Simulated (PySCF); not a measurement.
CH10BSi3 (SMILES C[Si]([SiH3])B[SiH3]) (doublet)

The calculation's input:

```
{"job": {"kind": "epr"}, "charge": 0, "multiplicity": 2}
Si    -0.459543     0.544877    -0.087976
Si    -1.657281    -1.352188     0.583743
C     -1.597938     2.012490    -0.384392
B      1.450723     0.607106    -0.333641
Si     2.652395    -0.970712    -0.040894
H     -0.748778    -2.393835     1.145147
H     -2.666125    -0.958708     1.618126
H     -2.403756    -1.926191    -0.581033
H     -2.140460     2.275044     0.538531
H     -1.024585     2.888690    -0.720481
H     -2.355226     1.771027    -1.148312
H      1.927873     1.664873    -0.682676
H      1.923619    -2.225277     0.337169
H      3.444400    -1.275025    -1.279070
H      3.643822    -0.687563     1.050411
```

Run with:

```sh
OMP_NUM_THREADS=1 python cluster_run.py task.json out
```

Geometry: PBE0-D3(BJ)/def2-SVP.

Computed with UKS B3LYP, IGLO-III on B C Si, pcH-1 on H, non-relativistic, mean-field spin-orbit, GIAO in PySCF 2.14.0, density-fitted response routines.

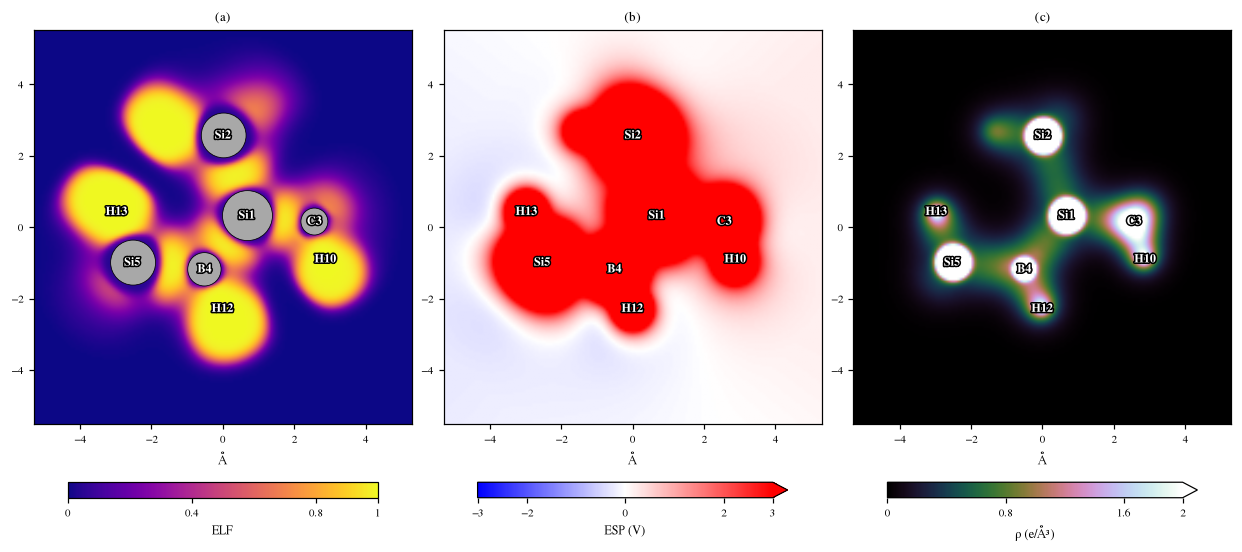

Figure 1. (a) ELF; (b) electrostatic potential; (c) electron density on the plane of atoms Si2, Si1 and B4. Grey discs cover the atomic cores in the ELF map.

> Describe what can be read from this map.

The section cuts through Si, C, B and H sites. C–Si (1.88 Å): ρ at the midpoint is about 0.92 e/Å³; the ELF peaks at about 0.95 between the atoms; a shared electron pair. Si–B (1.93 Å): ρ is about 0.84 e/Å³ halfway; the ELF peaks at about 0.95 between the atoms (a covalent bond). Si–Si (2.34 Å): ρ is about 0.62 e/Å³ halfway; the ELF peaks at about 1 between the atoms (a covalent bond). C–H (1.10 Å): ρ at the midpoint is about 1.9 e/Å³; the ELF climbs to about 1 towards the hydrogen, as it does in any bond to H; a covalent bond by its length. Si–B (2.00 Å): the density is about 0.79 e/Å³ at the midpoint; the ELF peaks at about 1 between the atoms: localised, covalent bonding. In this plane, outside the dense part of the molecule, the potential is most negative (−0.4 V) near H13.

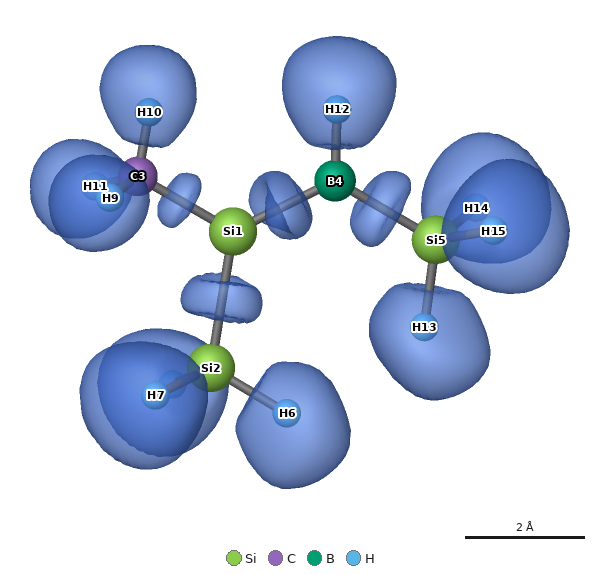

Figure 2. Isosurface of the electron localisation function at 0.85 (blue), seen across its widest extent. Core shells and regions of very low density are left out.

> Where are the electrons localised?

The ELF exceeds this value in two regions between bonded B–Si atoms (shared pairs), one region between bonded C–Si atoms (shared pairs), one region between bonded Si–Si atoms (shared pairs) and ten regions around hydrogen nuclei.

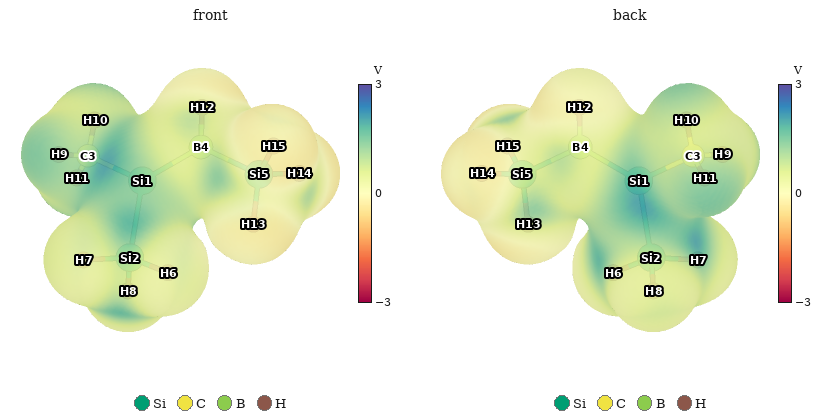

Figure 3. The electrostatic potential painted on the density surface at 0.004 e/bohr³, seen from the front and from behind; the colour scale runs from red (negative) to blue (positive).

> Where is the surface potential most negative and most positive?

The most negative region (about −0.3 V) lies over H12, H13, H14 and H15, the most positive (about +2.0 V) over Si1 and Si2.

The PySCF run behind this (15 atoms in its input) took 97 s of wall time on one thread of Intel Xeon Platinum 8259CL, with a peak memory of 0.97 GiB. The host was shared with other jobs, which can slow a run.
